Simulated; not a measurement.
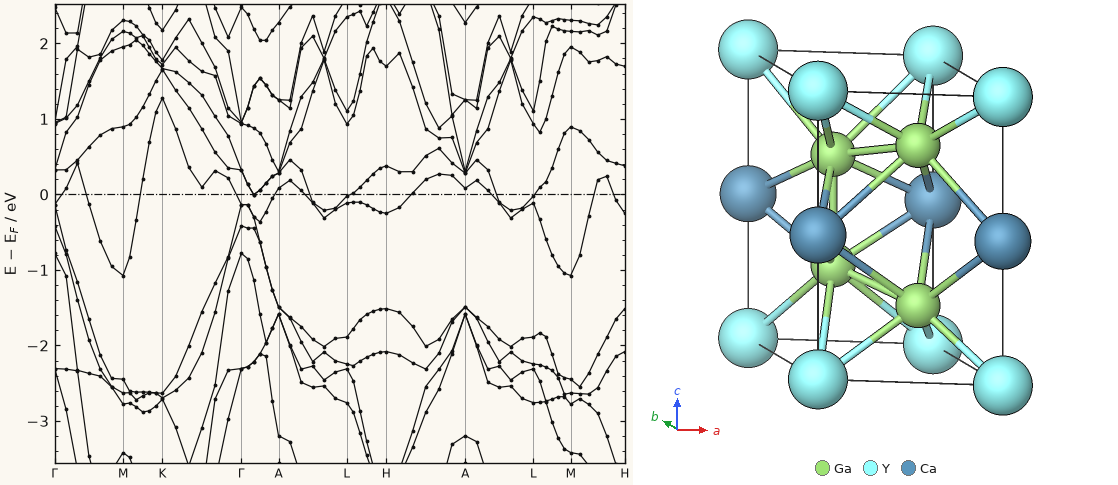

What does this figure show?

Band structure of CaYGa₄, space group P-6m2, 6 atoms in the cell, beside the structure. Level of theory: DFT with r2SCAN, PAW plane waves, no spin polarisation, 7×7×4 k mesh, 500 eV cutoff, cold smearing of 0.11 eV. Energies are counted from the Fermi level. The path runs straight from each named point to the next. The path has few k points, so lines between them are rough.

A metal: bands cross the Fermi level along this path. At Γ the nearest levels lie 0.14 eV below and 0.32 eV above the Fermi level.

The structure was built from a prototype or by substitution, so it need not be a known phase. The atoms aren't at rest in this cell (largest force 0.8 eV/Å), so the relaxed material can differ.

The run behind this (6 atoms in its input) took 78 s of wall time on one thread (processor not recorded). The program was a development build.
